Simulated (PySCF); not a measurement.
# Cl5Fe ([FeCl5]2-): the cost of one run

Computed with PySCF 2.14.0 and routines of our own; the level stands in each step. Atoms count from 0.

### 1 The starting structure

6 atoms, charge -2, states of the metal's open shell are computed; geometry from: model start, shaken.

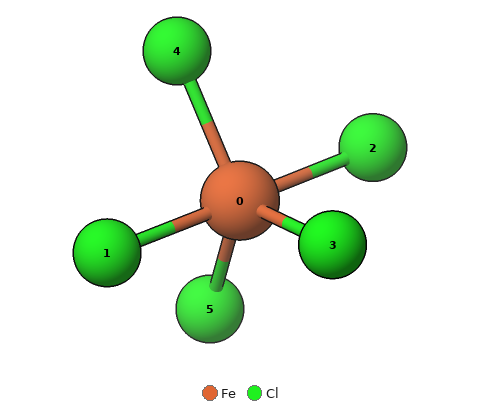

The starting geometry (iron orange, chlorine green); sticks join atoms by distance alone.

### 2 Relaxing the molecule at PBE0-D3(BJ)/def2-TZVP

The job: settings as JSON, then the geometry in Å.

```
{"job": {"xc": "PBE0", "basis": "def2-TZVP", "d3": "d3bj", "grid": 1, "maxiter": 45, "solvent": "water", "kind": "geom"}, "charge": -2, "metal": "Fe", "open_shell": "d5"}
Fe     0.000020     0.004480    -0.004110
Cl    -0.013360    -0.006820     2.280130
Cl     0.000900     0.020100    -2.302380
Cl     2.285690     0.007350     0.005350
Cl    -1.145920     1.973570    -0.000440
Cl    -1.137070    -2.007690    -0.006860
```

Command:

```bash
$ OMP_NUM_THREADS=1 python lf_run.py task.json out
```

The driver reads the jobs from task.json and runs them one after another.

Q: Estimate the wall time and peak memory of this first job on 1 thread of Intel Xeon Platinum 8559C, shared host.

About 9.8 min, with a peak of 1.4 GiB.
